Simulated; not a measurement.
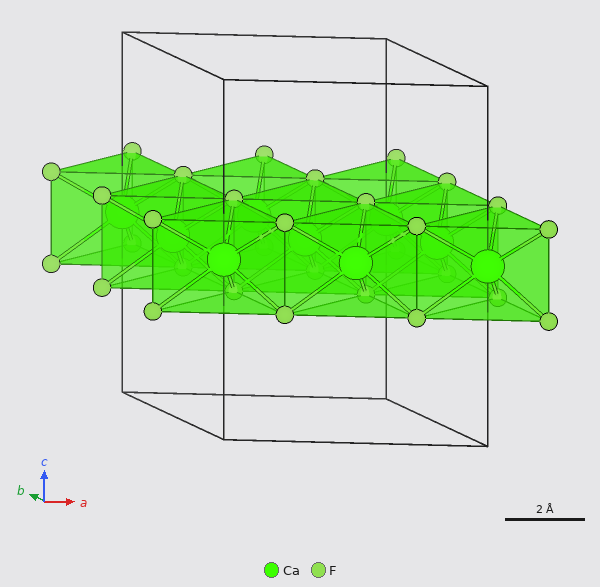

The structure as given in the input (polyhedral view of the 2 × 2 repeat of the cell, with the vacuum cut short, seen slightly off an axis; polyhedra are completed across the faces of the cell).

Single-point calculation, with input and output: CaF₂

- system: CaF₂ (slab, 3 atoms in the cell)
- method: DFT, PBE, dispersion d3bj, plane waves, PAW, no spin polarisation

Figures and captions count atoms from 1; the log counts them from 0 in places.

## The program's output
```
Engine: dft, aarch64-unknown-linux-gnu
Pseudopotentials: kind: paw
Pseudopotential: Ca, paw, valence charge 10, recommended cutoff 420 eV (normal), Ca.paw
Pseudopotential: F, paw, valence charge 7, recommended cutoff 420 eV (normal), F.paw
Functional definition: PBE
  parameter kappa = 0.804
  parameter beta = 0.06672455060314922
  exchange = pbe_x(kappa = kappa, mu = beta*pi^2/3)
  correlation = pbe_c(beta = beta)
Crystal: 3 atoms, lattice volume = 322.667 Å³
Basis set: ecut = 699.3326265218916 eV, 13621 PW (Γ), exchange–correlation on 60×60×576 points (8 copies of the dense FFT grid, shifted against one another)
Bands: 16, of which v1, the nominal top of the filled ones, is band 12 counted from 1 (11 counted from 0)
Symmetry: 6 space group operations
k-points: 19 of 144 (time reversal used)
Non-local potential: Ca, projectors of the file, l = 0: 3, l = 1: 2, l = 2: 2
Non-local potential: F, projectors of the file, l = 0: 2, l = 1: 2, l = 2: 1
PAW form: soft (Blöchl's): semilocal exchange-correlation on the pseudo side does not see the compensation charge
PAW one-centre angular grid: Ca, 110 points (default); XC on 64 Gauss nodes
PAW one-centre angular grid: F, 110 points (default); XC on 64 Gauss nodes
Initial density: superposition of atomic densities (neutral atoms: chi_scale 0, normalization atom, screened)
Initial wavefunctions: pseudopotential atomic-orbital guess
Functional: x = pbe(κ = 0.804, μ = 0.2195149727645171), c = pbe(β = 0.06672455060314922)
SCF iter   1: F=—  HF=-3440.549812 eV  |F-HF|=—  |Δ(HF+E_count)|=         —  Δρ=4.18e-2  dr2=5.73e0  ethr=3.10e-3  p=0.046 e·Å  V_vac-E_F(+/−)=10.62/8.00 eV  ⟨swp⟩=20.9  Hψ=4002  notcnv=0
efield: sawtooth ramp at fractional position 0.7812 (placed from the atoms, in the widest stretch of the axis that holds none; the zero of the levels goes with the place), width 0.4375; the density the first Hamiltonian is built on has a dipole p = 0.046 e·Å; `efield.dipole_correction` is off, so that where the cell repeats along the axis the dipole's images put a field D = 2.57e-2 V/Å through it; the planar-averaged density in the ramp window peaks in size at 3.3e-7 e/Å³
SCF iter   2: F=—  HF=-3439.319745 eV  |F-HF|=—  |Δ(HF+E_count)|=    1.23e0  Δρ=3.32e-2  dr2=1.77e0  ethr=3.10e-3  p=0.026 e·Å  V_vac-E_F(+/−)=7.87/4.89 eV  ⟨swp⟩=4.3  Hψ=1017  notcnv=0
SCF iter   3: F=—  HF=-3438.878467 eV  |F-HF|=—  |Δ(HF+E_count)|=   4.41e-1  Δρ=6.04e-3  dr2=1.22e-1  ethr=3.10e-3  p=0.032 e·Å  V_vac-E_F(+/−)=8.19/5.32 eV  ⟨swp⟩=4.4  Hψ=812  notcnv=0  defer=2
SCF iter   4: F=—  HF=-3438.883620 eV  |F-HF|=—  |Δ(HF+E_count)|=   5.15e-3  Δρ=1.48e-3  dr2=5.41e-3  ethr=5.07e-4  p=0.022 e·Å  V_vac-E_F(+/−)=7.66/4.60 eV  ⟨swp⟩=3.2  Hψ=697  notcnv=0
SCF iter   5: F=—  HF=-3438.884359 eV  |F-HF|=—  |Δ(HF+E_count)|=   7.39e-4  Δρ=9.33e-4  dr2=2.20e-3  ethr=2.25e-5  p=0.030 e·Å  V_vac-E_F(+/−)=7.53/4.62 eV  ⟨swp⟩=4.3  Hψ=787  notcnv=0
SCF iter   6: F=—  HF=-3438.883910 eV  |F-HF|=—  |Δ(HF+E_count)|=   4.49e-4  Δρ=2.21e-4  dr2=7.60e-5  ethr=9.17e-6  p=0.026 e·Å  V_vac-E_F(+/−)=7.56/4.59 eV  ⟨swp⟩=2.6  Hψ=579  notcnv=0  defer=1
SCF iter   7: F=—  HF=-3438.884123 eV  |F-HF|=—  |Δ(HF+E_count)|=   2.13e-4  Δρ=5.79e-5  dr2=7.78e-6  ethr=3.17e-7  p=0.027 e·Å  V_vac-E_F(+/−)=7.55/4.59 eV  ⟨swp⟩=3.6  Hψ=770  notcnv=0  defer=1
SCF iter   8: F=—  HF=-3438.884125 eV  |F-HF|=—  |Δ(HF+E_count)|=   2.62e-6  Δρ=1.08e-5  dr2=4.71e-7  ethr=3.24e-8  p=0.027 e·Å  V_vac-E_F(+/−)=7.55/4.59 eV  ⟨swp⟩=3.3  Hψ=615  notcnv=0
SCF iter   9: F=-3438.884125 eV  HF=-3438.884125 eV  |F-HF|=4.76e-8  |Δ(HF+E_count)|=   7.38e-8  Δρ=3.62e-6  dr2=1.89e-8  ethr=4.17e-10  p=0.027 e·Å  V_vac-E_F(+/−)=7.55/4.59 eV  ⟨swp⟩=11.7  Hψ=2339  notcnv=0
SCF 1 converged in 9 iterations: F = -3438.884125 eV  dr2 = 1.89e-8
  greatest PAW one-centre occupation: 0.995 electrons in one spin orbital (limit 2), on the Ca atom at site 0 (counted from 0), in its partial waves of l = 0
SCF converged after 9 iterations
Free energy (F): -3438.884125 eV
Harris-Foulkes:  -3438.884125 eV  (|F-HF|=4.76e-8)
Internal energy: -3438.884125 eV  (E = F + TS)
E sigma→0 (E₀):  -3438.884125 eV
Fermi energy:    -6.102152 eV
Dipole field:    D = 0.014998 V/Å  (p = 0.026744 e·Å, saw-weighted)
Work function:   not extracted (applied field tilts the vacuum); planar V_es + V_field profile in the machine report
Levels:          The Fermi level and band energies are counted from a zero that moves with the ramp; work functions are not
--- Per-component energies (eV) ---
  E_band       = -496.088851
  E_kinetic    = 692.584398
  E_local      = -37205.764054  (includes V_loc(G=0)·N_el)
  E_nonlocal   = 210.277557
  E_hartree    = 18190.574683
  E_xc         = -298.482979
  E_vxc        = -377.830947  (∫ρ·V_xc dr)
  E_paw        = -1259.295290  (= ΣΔE_a)
  E_vpaw       = -196.502193  (= ΣTr[D̂ρ^β])
  E_aug_tail   = 0.000312  (compensation charges beyond the density's cutoff)
  E_efield     = -0.005349  (sawtooth field / dipole correction)
  E_vefield    = -0.005349  (∫n·V_field dr)
  E_ewald      = 16231.462610
  E_disp       = -0.236013  (pairwise vdW)
  E_smearing   = -0.000000  (= −TS)
  E_closure    = -0.000000  (closes the sum)
  Σ components = -3438.884125   (vs F -3438.884125, Δ=0.00e0)
--- Forces (eV/Å), atoms counted from 1 ---
  atom   1  Ca     0.00000000    -0.00000000     0.19147578
  atom   2  F     -0.00000000     0.00000000    -0.09348241
  atom   3  F     -0.00000000     0.00000000    -0.09800198
  max |Σ_I F_I| component: 8.61e-6 eV/Å
--- 2D stress c σ (N/m, compression-positive) ---
        0.017388      -0.000000       0.000000
       -0.000000       0.017388       0.000000
        0.000000       0.000000       0.000000
  P = ½ c Tr σ = 0.0174 N/m
--- Band table (eV; the first three rows and the last of 19) ---
  k-point 0: bands = ["-46.2412", "-29.3020", "-29.0300", "-27.1022", "-27.1022", "-26.4284", "-11.3661", "-10.5757", "-10.5757", "-10.1414", "-10.1414", "-9.3102", "-2.9542", "-1.3389", "-1.0139", "-0.7141"]
  k-point 1: bands = ["-46.2365", "-29.2832", "-29.0760", "-27.1100", "-27.0622", "-26.4615", "-11.3339", "-10.6337", "-10.5592", "-10.1762", "-10.1608", "-9.2981", "-2.7914", "-1.4076", "-0.9638", "-0.6671"]
  k-point 2: bands = ["-46.2236", "-29.2966", "-29.1224", "-27.1313", "-26.9641", "-26.5558", "-11.2530", "-10.7718", "-10.5170", "-10.2641", "-10.2109", "-9.2743", "-2.4671", "-1.4375", "-0.8331", "-0.4471"]
  k-point 18: bands = ["-46.1612", "-29.7697", "-28.6421", "-27.4174", "-27.1310", "-26.4827", "-10.9847", "-10.9049", "-10.8552", "-10.5935", "-10.1562", "-9.2632", "-2.5400", "-0.5899", "0.0513", "0.4053"]
```

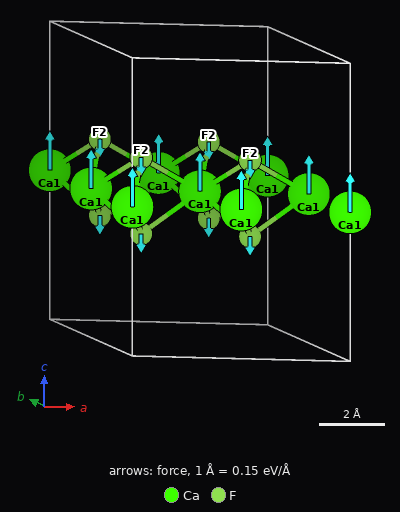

Forces on the atoms as teal arrows (ball-and-stick view of the 2 × 2 repeat of the cell, with the vacuum cut short, seen slightly off an axis; atoms are numbered from 1 in the order of the input). The largest act on Ca1 (0.19 eV/Å); F3 (0.10 eV/Å); F2 (0.09 eV/Å). The geometry is not a stationary point of this energy.

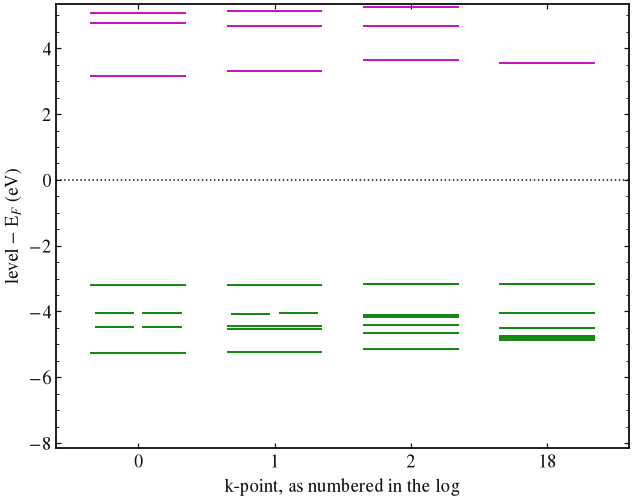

Kohn–Sham levels near the Fermi level (dotted) at the few k-points that the log prints; levels within 0.02 eV of each other stand side by side. Among these points the highest filled and lowest empty levels are 6.31 eV apart, which is the gap on the mesh.

The run was set up as follows.

## Input
```yaml
crystal:
  lattice:
    - [3.412218136, 0.0, 0.0]
    - [-1.706109068, 2.955067589, 0.0]
    - [0.0, 0.0, 32.0]
  atoms:
    - { symbol: Ca, position: [0.0, 0.0, 0.5] }
    - { symbol: F, position: [0.3333333333, 0.6666666667, 0.5376078425] }
    - { symbol: F, position: [0.3333333333, 0.6666666667, 0.4623921575] }
  periodic: [true, true, false]
basis:
  ecutwfc: "51.4 Ry"
kpoints:
  mp_grid: { grid: [12, 12, 1] }
hamiltonian:
  xc: pbe
  dispersion: d3bj
scf:
  occupations: { method: gaussian, width: 0.02 }
  mixing: { preconditioner: kerker_dos }
output:
  forces: true
  eigenvalues: true
  stress: true
efield:
  axis: 3
  amplitude: 0.2
```

Launched with:
```bash
dft run input.yaml --threads 1 --pin off --max-ram 2560MiB --backend cpu --events-out ev --progress --plain --runs-dir out
```

## Results in brief

| quantity | value |
| --- | --- |
| outcome | converged |
| electrons treated | 24 |
| free energy | −3438.8841 eV |
| Fermi energy | −6.102 eV |
| gap on the k-point mesh | 6.30 eV |
| largest force (length of the vector) | 0.191 eV/Å |
| hardware | 1 thread of Arm Neoverse N1, 98 GiB of memory available, shared host |
| wall time | 65 s |
| peak memory | 0.64 GiB |

## Notes

Settings chosen away from the usual ones: scf.mixing.preconditioner set to kerker_dos; basis.ecutwfc set to 51.4 Ry (from 420).
